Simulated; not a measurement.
Run report: GeSi, Wannier-function calculation

The run: Wannier-function calculation of GeSi (4 atoms in the cell). Method and program: DFT, PBE, plane waves, PAW.

The structure was built on a prototype by a generator. The run did not end well. The geometry comes from this level: r2SCAN. It belongs to a series of runs on one base structure; here: no frozen window.

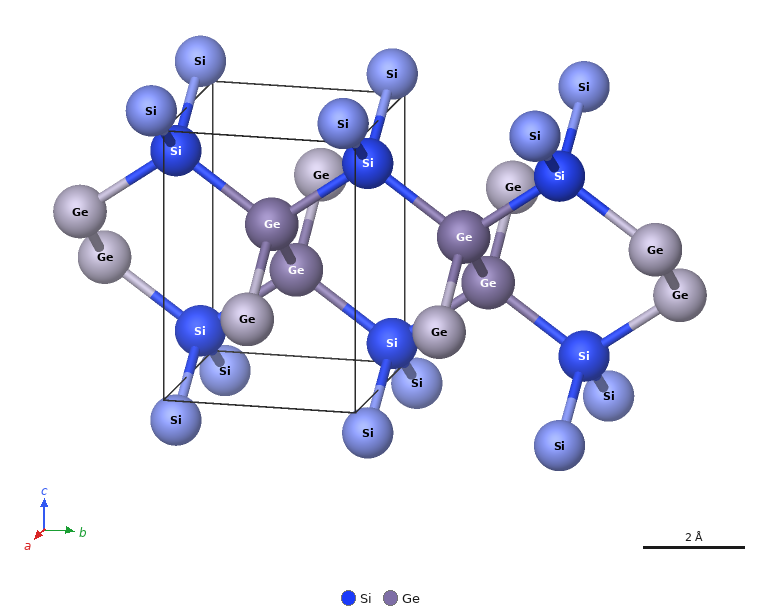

*The structure as given in the input (ball-and-stick view of the cell of the calculation, repeated 1 × 2 × 1, seen slightly off an axis; neighbours outside the cell are drawn fainter). An atom can appear more than once, as a periodic image.*

**The input**
```yaml
crystal:
  lattice:
    - [3.925281352, 0.0, 0.0]
    - [0.0, 3.9305886215, 0.0]
    - [0.0, 0.0, 5.5368564576]
  atoms:
    - { symbol: Si, position: [0.75, 0.0, 0.8799877308] }
    - { symbol: Si, position: [0.25, 0.0, 0.1200122692] }
    - { symbol: Ge, position: [0.25, 0.5, 0.3693836835] }
    - { symbol: Ge, position: [0.75, 0.5, 0.6306163165] }
kpoints:
  mp_grid: { grid: [6, 6, 4] }
  band_path:
    path:
      - [[0.0, 0.0, 0.0], [0.5, -2.408505879617e-34, 3.083745658139e-34], [0.5, 0.5, 1.109209940611e-33], [-3.314666718199e-51, 0.5, 8.008353747972e-34], [0.0, 0.0, 0.0], [1.805184444151e-50, 5.683329062728e-51, 0.5], [0.5, -2.408505879617e-34, 0.5], [0.5, 0.5, 0.5], [1.805184444151e-50, 0.5, 0.5], [1.805184444151e-50, 5.683329062728e-51, 0.5]]
      - [[0.5, -2.408505879617e-34, 3.083745658139e-34], [0.5, -2.408505879617e-34, 0.5]]
      - [[-3.314666718199e-51, 0.5, 8.008353747972e-34], [1.805184444151e-50, 0.5, 0.5]]
      - [[0.5, 0.5, 1.109209940611e-33], [0.5, 0.5, 0.5]]
    npoints: 10
hamiltonian:
  xc: pbe
scf:
  occupations: { method: fixed }
  n_extra_bands: 16
output:
  forces: false
  stress: false
  eigenvalues: true
  wannier:
    kmesh: [4, 4, 4]
    projections:
      - { species: Ge, l: s, shell: 4 }
      - { species: Ge, l: p, shell: 4 }
      - { species: Si, l: s, shell: 3 }
      - { species: Si, l: p, shell: 3 }
    minimise: true
    write_hr: true
    conv_tol: 1.0e-08
    max_iter: 1000
    disentanglement: { window: [-17.48, 11.42] }
  write_density: true
  write_potential: true
  elf: true
  volumetric_format: npy
```

Machine: 4 threads of Arm Neoverse V1, 24 GiB of memory available, shared host.

Command:
```bash
dft run input.yaml --threads 4 --pin off --max-ram 3686MiB --backend cpu --events-out ev --progress --plain --runs-dir out
```

**What the program printed**
```
scf.n_extra_bands = 16 over 18 filled bands (N_el = 36.0): the run solves 34 bands
Engine: dft, aarch64-unknown-linux-gnu
Pseudopotentials: kind: paw
Pseudopotential: Si, paw, valence charge 4, recommended cutoff 420 eV (normal), Si.paw
Pseudopotential: Ge, paw, valence charge 14, recommended cutoff 420 eV (normal), Ge.paw
Functional definition: PBE
  parameter kappa = 0.804
  parameter beta = 0.06672455060314922
  exchange = pbe_x(kappa = kappa, mu = beta*pi^2/3)
  correlation = pbe_c(beta = beta)
Crystal: 4 atoms, lattice volume = 85.426 Å³
Basis set: ecut = 420 eV, 1691 PW (Γ)
Bands: 34, of which v1, the nominal top of the filled ones, is band 18 counted from 1 (17 counted from 0)
Symmetry: 8 space group operations
Space group: Pmma (ITA 51), of the structure as read, at distance tolerance 4.4e-5 Å
k-points: 48 of 144
Non-local potential: Si, projectors of the file, l = 0: 2, l = 1: 2, l = 2: 2
Non-local potential: Ge, projectors of the file, l = 0: 2, l = 1: 2, l = 2: 3, l = 3: 1
PAW form: soft (Blöchl's): semilocal exchange-correlation on the pseudo side does not see the compensation charge
PAW one-centre angular grid: Si, 110 points (default); XC on 64 Gauss nodes
PAW one-centre angular grid: Ge, 590 points (default); XC on 64 Gauss nodes
Initial density: superposition of atomic densities (neutral atoms: chi_scale 0, normalization atom), corrected by the library's trained network
Initial wavefunctions: pseudopotential atomic-orbital guess
Functional: x = pbe(κ = 0.804, μ = 0.2195149727645171), c = pbe(β = 0.06672455060314922)
SCF iter   1: F=—  HF=-9861.476470 eV  |F-HF|=—  |Δ(HF+E_count)|=         —  Δρ=1.13e-3  dr2=9.42e-4  ethr=1.77e-3  ⟨swp⟩=4.1  Hψ=6063  notcnv=0  defer=660
preconditioner: auto → Resta (q_TF=auto, 2.362 Å⁻¹)  ε∞=2.6  [insulator: Δε(μ)=0.372 eV  Ē_g=12.854 eV  n_scr=20 (ndim 8)  ℏωp=16.1 eV  f_vac=0.004  ε∞_Penn≈2.6]
SCF iter   2: F=—  HF=-9861.476113 eV  |F-HF|=—  |Δ(HF+E_count)|=   3.57e-4  Δρ=7.39e-4  dr2=3.55e-4  ethr=2.62e-6  ⟨swp⟩=2.0  Hψ=2976  notcnv=0  defer=672
SCF iter   3: F=—  HF=-9861.476060 eV  |F-HF|=—  |Δ(HF+E_count)|=   5.31e-5  Δρ=3.64e-4  dr2=1.02e-4  ethr=9.86e-7  ⟨swp⟩=2.0  Hψ=1774  notcnv=0  defer=662
SCF iter   4: F=—  HF=-9861.476102 eV  |F-HF|=—  |Δ(HF+E_count)|=   4.23e-5  Δρ=1.54e-4  dr2=2.21e-5  ethr=2.82e-7  ⟨swp⟩=2.8  Hψ=1988  notcnv=0  defer=491
SCF iter   5: F=—  HF=-9861.476106 eV  |F-HF|=—  |Δ(HF+E_count)|=   3.95e-6  Δρ=7.99e-5  dr2=3.63e-6  ethr=6.13e-8  ⟨swp⟩=2.2  Hψ=1403  notcnv=0  defer=477
SCF iter   6: F=—  HF=-9861.476105 eV  |F-HF|=—  |Δ(HF+E_count)|=   1.26e-6  Δρ=2.19e-5  dr2=4.08e-7  ethr=1.01e-8  ⟨swp⟩=2.0  Hψ=1913  notcnv=0  defer=477
SCF iter   7: F=-9861.476105 eV  HF=-9861.476105 eV  |F-HF|=4.16e-9  |Δ(HF+E_count)|=   1.07e-7  Δρ=2.83e-6  dr2=4.39e-9  ethr=2.78e-10  ⟨swp⟩=10.2  Hψ=9006  notcnv=0
SCF 1 converged in 7 iterations: F = -9861.476105 eV  dr2 = 4.39e-9
  greatest PAW one-centre occupation: 0.998 electrons in one spin orbital (limit 2), on the Ge atom at site 3 (counted from 0), in its partial waves of l = 2
```

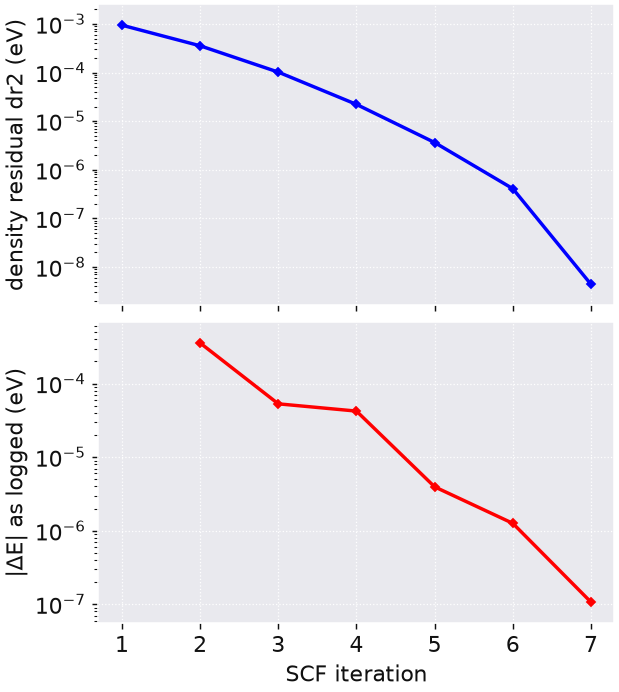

*Convergence of the self-consistent field: density residual dr2 and size of the energy change against the SCF iteration.*

The residual falls at every step. The field converged; the run failed or was cut off later.

```
NSCF: frozen V_eff on 124 k-points
NSCF: frozen V_eff on 31 k-points
the Wannier pass solved 31 of the 64 points of its mesh, and has the states at the others by symmetry: states obtained by the crystal's operations at points that were solved too leave a residual of 3.34e-13 eV (read by the count's bands and the next), within 1.11e-5 eV
SCF converged after 7 iterations
Free energy (F): -9861.476105 eV
Harris-Foulkes:  -9861.476105 eV  (|F-HF|=4.16e-9)
Internal energy: -9861.476105 eV  (E = F + TS)
E sigma→0 (E₀):  -9861.476105 eV
Fermi energy:    7.495985 eV
--- Per-component energies (eV) ---
  E_band       = -304.493872
  E_kinetic    = 303.750577
  E_local      = -5649.732739  (includes V_loc(G=0)·N_el)
  E_nonlocal   = 889.662975
  E_hartree    = 2503.451707
  E_xc         = -261.563739
  E_vxc        = -222.812134  (∫ρ·V_xc dr)
  E_paw        = -5066.013248  (= ΣΔE_a)
  E_vpaw       = -632.271853  (= ΣTr[D̂ρ^β])
  E_aug_tail   = 0.000590  (compensation charges beyond the density's cutoff)
  E_ewald      = -2581.032229
  E_smearing   = -0.000000  (= −TS)
  E_closure    = 0.000000  (closes the sum)
  Σ components = -9861.476105   (vs F -9861.476105, Δ=0.00e0)
--- Band table (eV; the first three rows and the last of 48) ---
  k-point 0: bands = ["-17.0793", "-16.9931", "-16.9813", "-16.9486", "-16.9355", "-16.8859", "-16.8418", "-16.8354", "-16.8283", "-16.7638", "-4.9333", "-0.9255", "-0.8406", "4.4504", "4.4583", "7.3851", "7.4340", "7.4960", "8.0758", "8.2679", "9.1282", "9.9850", "10.0004", "10.0940", "14.6029", "15.6332", "16.0053", "17.0245", "17.2131", "18.1792", "18.5190", "18.6711", "19.3357", "19.6058"]
  k-point 1: bands = ["-17.0791", "-16.9931", "-16.9814", "-16.9486", "-16.9353", "-16.8861", "-16.8419", "-16.8354", "-16.8280", "-16.7641", "-4.6761", "-2.5732", "1.1313", "4.6969", "4.7153", "5.7032", "6.5924", "6.6540", "7.9737", "8.9166", "9.6042", "10.6580", "11.1573", "11.1614", "14.4262", "15.4902", "15.5038", "15.7558", "15.8068", "17.4021", "18.8353", "18.9186", "18.9196", "19.5022"]
  k-point 2: bands = ["-17.0788", "-16.9930", "-16.9816", "-16.9485", "-16.9351", "-16.8864", "-16.8420", "-16.8355", "-16.8277", "-16.7643", "-4.0814", "-3.6560", "3.0188", "3.7497", "5.2229", "5.4311", "5.4975", "5.7460", "8.2293", "8.7335", "10.4293", "10.6233", "12.9067", "13.1794", "13.2914", "13.5974", "14.4283", "15.3849", "16.0428", "17.9940", "18.1441", "18.4602", "19.9109", "20.0483"]
  k-point 47: bands = ["-17.0403", "-17.0403", "-16.9564", "-16.9564", "-16.8918", "-16.8918", "-16.8541", "-16.8541", "-16.7967", "-16.7967", "-1.1307", "-1.1307", "-0.4168", "-0.4168", "3.5493", "3.5493", "3.6154", "3.6154", "11.7547", "11.7547", "11.9671", "11.9671", "12.1664", "12.1664", "12.4088", "12.4088", "17.3385", "17.3385", "18.9352", "18.9352", "19.7064", "19.7064", "21.1216", "21.1216"]
Error: output.wannier: at mesh point 0 (counted from 0) output.wannier.disentanglement.window holds 14 states for 16 functions, beside 10 of inner shells that are left out. Raise the window's top, and output.wannier.disentanglement.top_band where it is typed. No Wannier file is written
```

**File rho_z.tsv**
```
# z_ang	rho[e/angstrom^3]
# format = dft-planar-average/11
# lattice	3.925281352	0.000000000	0.000000000
# lattice	0.000000000	3.930588622	0.000000000
# lattice	0.000000000	0.000000000	5.536856458
# sites	4
# site	14	2.943961014	0.000000000	4.872365750
# site	14	0.981320338	0.000000000	0.664490708
# site	32	0.981320338	1.965294311	2.045224433
# site	32	2.943961014	1.965294311	3.491632024
0.000000	2.120894e-1
0.138421	2.082052e-1
0.276843	1.981560e-1
0.415264	1.867895e-1
0.553686	1.781190e-1
0.692107	1.753061e-1
0.830528	1.790841e-1
0.968950	1.890832e-1
1.107371	2.033025e-1
1.245793	2.213848e-1
1.384214	2.497464e-1
1.522636	3.110255e-1
1.661057	4.651014e-1
1.799478	7.755000e-1
1.937900	1.143149e0
2.076321	1.253847e0
2.214743	9.864901e-1
2.353164	6.129885e-1
2.491585	3.766112e-1
2.630007	2.800291e-1
2.768428	2.567078e-1
2.906850	2.800291e-1
3.045271	3.766112e-1
3.183692	6.129885e-1
3.322114	9.864901e-1
3.460535	1.253847e0
3.598957	1.143149e0
3.737378	7.755000e-1
3.875800	4.651014e-1
4.014221	3.110255e-1
4.152642	2.497464e-1
4.291064	2.213848e-1
4.429485	2.033025e-1
4.567907	1.890832e-1
4.706328	1.790841e-1
4.844749	1.753061e-1
4.983171	1.781190e-1
5.121592	1.867895e-1
5.260014	1.981560e-1
5.398435	2.082052e-1
```

**File v_z.tsv**
```
# z_ang	v_es[eV]	v_tot[eV]
# format = dft-planar-average/11
# xc	pbe
# density_cutoff_ev	1680
# datasets	Si=:simpson_from_first_knot:soft	Ge=:simpson_from_first_knot:soft
# lattice	3.925281352	0.000000000	0.000000000
# lattice	0.000000000	3.930588622	0.000000000
# lattice	0.000000000	0.000000000	5.536856458
# sites	4
# site	14	2.943961014	0.000000000	4.872365750
# site	14	0.981320338	0.000000000	0.664490708
# site	32	0.981320338	1.965294311	2.045224433
# site	32	2.943961014	1.965294311	3.491632024
0.000000	3.667854e0	-5.396661e0
0.138421	3.391677e0	-5.740907e0
0.276843	2.730823e0	-6.542639e0
0.415264	2.054211e0	-7.331742e0
0.553686	1.606625e0	-7.834456e0
0.692107	1.510823e0	-7.934195e0
0.830528	1.804301e0	-7.592826e0
0.968950	2.415237e0	-6.886975e0
1.107371	3.142585e0	-6.043049e0
1.245793	3.684977e0	-5.435420e0
1.384214	3.912559e0	-5.273289e0
1.522636	3.793635e0	-5.552496e0
1.661057	3.443495e0	-6.062412e0
1.799478	3.073596e0	-6.546898e0
1.937900	2.817117e0	-6.852130e0
2.076321	2.779464e0	-6.886182e0
2.214743	2.986043e0	-6.627948e0
2.353164	3.380663e0	-6.129814e0
2.491585	3.828495e0	-5.536588e0
2.630007	4.125808e0	-5.106471e0
2.768428	4.202852e0	-4.980252e0
2.906850	4.125808e0	-5.106471e0
3.045271	3.828495e0	-5.536588e0
3.183692	3.380663e0	-6.129814e0
3.322114	2.986043e0	-6.627948e0
3.460535	2.779464e0	-6.886182e0
3.598957	2.817117e0	-6.852130e0
3.737378	3.073596e0	-6.546898e0
3.875800	3.443495e0	-6.062412e0
4.014221	3.793635e0	-5.552496e0
4.152642	3.912559e0	-5.273289e0
4.291064	3.684977e0	-5.435420e0
4.429485	3.142585e0	-6.043049e0
4.567907	2.415237e0	-6.886975e0
4.706328	1.804301e0	-7.592826e0
4.844749	1.510823e0	-7.934195e0
4.983171	1.606625e0	-7.834456e0
5.121592	2.054211e0	-7.331742e0
5.260014	2.730823e0	-6.542639e0
5.398435	3.391677e0	-5.740907e0
```

**Outcome**

- outcome: ended with an error
- space group (tolerance 0.01 Å): Pmma (51)
- electrons treated: 36
- free energy: −9861.4761 eV
- Fermi energy: 7.496 eV
- gap on the k-point mesh: 0.37 eV
- wall time: 6.2 s (CPU time 24 s)
- peak memory: 0.46 GiB

**Diagnosis**

Settings chosen away from the usual ones: no frozen window. The run ended with an error: “output.wannier: at mesh point 0 (counted from 0) output.wannier.disentanglement.window holds 14 states for 16 functions, beside 10 of inner shells that are left out. Raise the window's top, and output.wannier.disentanglement.top_band where it is typed. No Wannier file is written” The program warns: an analysis step after the SCF failed.
